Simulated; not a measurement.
# HfHg: one candidate of a structure search, part 3 of 3

Aim: relax a trial structure of HfHg and see where it ends.

DFT PBE, scalar-relativistic, plane waves, PAW.

**4. Relaxation on the finer mesh**

The end of the coarse run is made exact in the group found at a tolerance of 0.06 Å and reduced to its primitive cell.

input.yaml reads:

```yaml
crystal:
  lattice:
    - [3.1680840998, 0.0, 0.0]
    - [-1.5840420499, 2.7436413118, 0.0]
    - [0.0, 0.0, 5.0124718094]
  atoms:
    - { symbol: Hf, position: [0.0, 0.0, 0.0] }
    - { symbol: Hg, position: [0.3333333333, 0.6666666667, 0.5] }
basis:
  ecutwfc: 420
kpoints:
  mp_grid: { grid: [24, 24, 12] }
hamiltonian:
  xc: pbe
scf:
  occupations: { method: gaussian, width: 0.1 }
output:
  forces: true
  stress: true
  eigenvalues: true
relax:
  adjacent_minimum: "off"
  f_tol: 0.01
  max_steps: 80
  cell: { stress_tol: 0.05 }
```

On the command line:

```bash
$ dft run input.yaml --threads 1 --pin off --max-ram 2560MiB --backend cpu --events-out ev --progress --plain --runs-dir out
```

The program printed, cut to the lines that bear on the results:

```text
Warning: RAYON_NUM_THREADS=1 ignored (pool sized by the plan → 1); use --threads N
[...]
Pseudopotentials: kind: paw
Pseudopotential: Hf, paw, valence charge 26, recommended cutoff 420 eV (normal), Hf.paw
Pseudopotential: Hg, paw, valence charge 20, recommended cutoff 420 eV (normal), Hg.paw
Functional definition: PBE
[...]
Crystal: 2 atoms, lattice volume = 43.569 Å³
[...]
--- Relaxed structure (3 steps of the walk, 3 accepted, 1 SCFs on fresh bases) ---
  F+E_penalty+E_count = -29534.69649625 eV   max|allowed force component| = 5.551e-17 eV/Å   (the final SCF, on the basis selected at the relaxed cell)
  cell:  # Å, volume = 43.4363 Å³
    - [3.1448093065627236, -1.387187547673552e-33, 0.0]
    - [-1.5724046532813618, 2.7234847495410435, 0.0]
    - [0.0, 0.0, 5.071463226173762]
  atoms:
    - { symbol: Hf, position: [0.0, -2.7755575615628914e-17, 0.0] }
    - { symbol: Hg, position: [0.33333333333333337, 0.6666666666666667, 0.5000000000000001] }
```

Wall time 5.8 min (1 thread of Intel Xeon at 2.50GHz (Skylake/Cascade Lake), shared host); peak memory 0.77 GiB.

Step by step:

```csv
step,energy from step 1 (eV/cell),largest force component (eV/Å),pressure (GPa),volume (Å³)
1,0.0000,0.0000,-0.08,43.57
2,-0.0026,0.0000,-0.02,43.47
3,-0.0027,0.0000,0.02,43.44
4,-0.0027,0.0000,0.02,43.44
```

Step 1 is the start. Step 4 repeats the geometry before it on a plane-wave basis chosen anew for that cell, so its energy need not be comparable with the rows above.

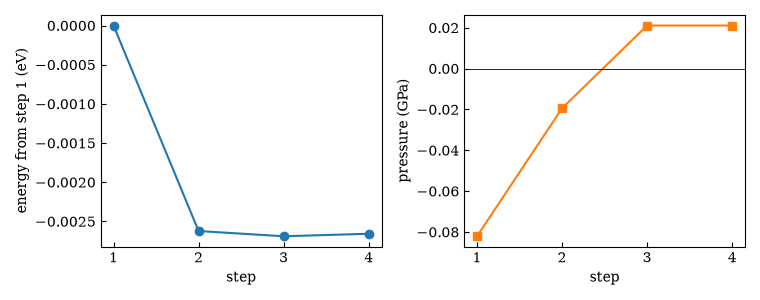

Energy and pressure along the relaxation.

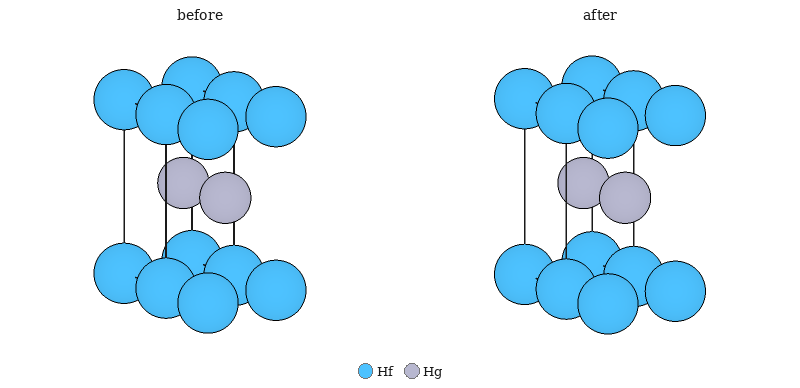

Before and after, at one scale. The change is too small to see at this scale.

|  | before | after | change |
| --- | --- | --- | --- |
| a (Å) | 3.168 | 3.145 | -0.7 % |
| b (Å) | 3.168 | 3.145 | -0.7 % |
| c (Å) | 5.012 | 5.071 | +1.2 % |
| volume (Å³/atom) | 21.78 | 21.72 | -0.3 % |
| shortest distance (Å) | 3.103 | 3.119 | +0.5 % |
| space group (0.01 Å) | P-6m2 | P-6m2 | same |

The run keeps the 12 symmetry operations of the start, so it could not have lowered the symmetry.

**5. Changing settings: ecutwfc 500 eV, mp_grid.grid [36, 36, 18], pseudopotentials.kind nc, pseudopotentials.accuracy standard**

input.yaml reads:

```yaml
crystal:
  lattice:
    - [3.1448093066, 0.0, 0.0]
    - [-1.5724046533, 2.7234847495, 0.0]
    - [0.0, 0.0, 5.0714632262]
  atoms:
    - { symbol: Hf, position: [0.0, 0.0, 0.0] }
    - { symbol: Hg, position: [0.3333333333, 0.6666666667, 0.5] }
basis:
  ecutwfc: "500 eV"
kpoints:
  mp_grid: { grid: [36, 36, 18] }
hamiltonian:
  xc: pbe
  pseudopotentials: { kind: nc, accuracy: standard }
scf:
  occupations: { method: gaussian, width: 0.1 }
output:
  forces: true
  eigenvalues: true
  stress: true
```

On the command line:

```bash
$ dft run input.yaml --threads 1 --pin off --max-ram 2560MiB --backend cpu --events-out ev --progress --plain --runs-dir out
```

The program printed, cut to the lines that bear on the results:

```text
Warning: basis.ecutwfc = 500 eV is below the records' recommended 897.975746 eV, and the density's cutoff is lower with it unless basis.ecutrho_ratio is high enough to keep the records' density cutoff: compare with a run at a higher cutoff
Warning: RAYON_NUM_THREADS=1 ignored (pool sized by the plan → 1); use --threads N
[...]
Pseudopotentials: kind: nc
Pseudopotential: Hf, nc, valence charge 12, recommended cutoff 789.130201 eV (normal), Hf.nc.paw (PseudoDojo's, or run here from an input of PseudoDojo's; its table is named by hamiltonian.pseudopotentials.accuracy)
[...]
--- Forces (eV/Å), atoms counted from 1 ---
  atom   1  Hf     0.00000000     0.00000000     0.00000000
  atom   2  Hg     0.00000000     0.00000000     0.00000000
[...]
--- Stress (GPa, compression-positive) ---
       -0.209520       0.000000       0.000000
       -0.000000      -0.209520       0.000000
        0.000000       0.000000      -0.531138
  P = ⅓ Tr σ = -0.3167 GPa (-3.167 kbar)
--- Band table (eV; the first three rows and the last of 1270) ---
  k-point 0: bands = ["-99.8320", "-48.1793", "-48.1608", "-48.1608", "-46.1743", "-14.9344", "-14.4050", "-14.4050", "6.8338", "7.9655", "8.5713", "8.5713", "9.2032", "9.2032", "13.2711", "14.9896", "17.5142", "17.5142", "20.1282", "20.1282"]
[...]
```

Run time: 3.8 min. Hardware: 1 thread of Intel Xeon at 2.50GHz (Skylake/Cascade Lake), shared host; peak memory 1.1 GiB.

| run | ending | energy change | pressure (GPa) | gap (eV) | force (eV/Å) | cycles | time |
| --- | --- | --- | --- | --- | --- | --- | --- |
| step 4 | converged | - | 0.0 | 0.00 | 0.00 | - | 5.8 min |
| variant | converged | not comparable | -0.3 | 0.00 | 0.00 | 8 | 3.8 min |

Total energies don't compare across a change of potentials; the pressure goes from 0.0 to -0.3 GPa. The cutoff and k-point mesh changed too. The cutoff is under what these potentials recommend, as the log warns, so basis error is mixed in.

**6. What came out**

What follows sums up all 3 parts. Changes of volume or cell count from the first structure of part 1.

| quantity | value |
| --- | --- |
| symmetry at the end (tolerance 0.05 Å) | space group P-6m2 (No. 187) |
| conventional cell | a = 3.145 Å, b = 3.145 Å, c = 5.071 Å, α = 90.00°, β = 90.00°, γ = 120.00° |
| volume | 21.72 Å³/atom |
| energy over the elements | +0.06 eV/atom |
| gap on the mesh | none (metal) |

What this shows: The space group P-6m2 (No. 187) is kept, and the volume per atom shrinks by 14.4 % from the first guess. The formation energy is positive, so the separate elements lie lower. No finished test with a distortion of lower symmetry is shown, so the end may be a saddle point. Spin-orbit coupling is left out for Hf, Hg.
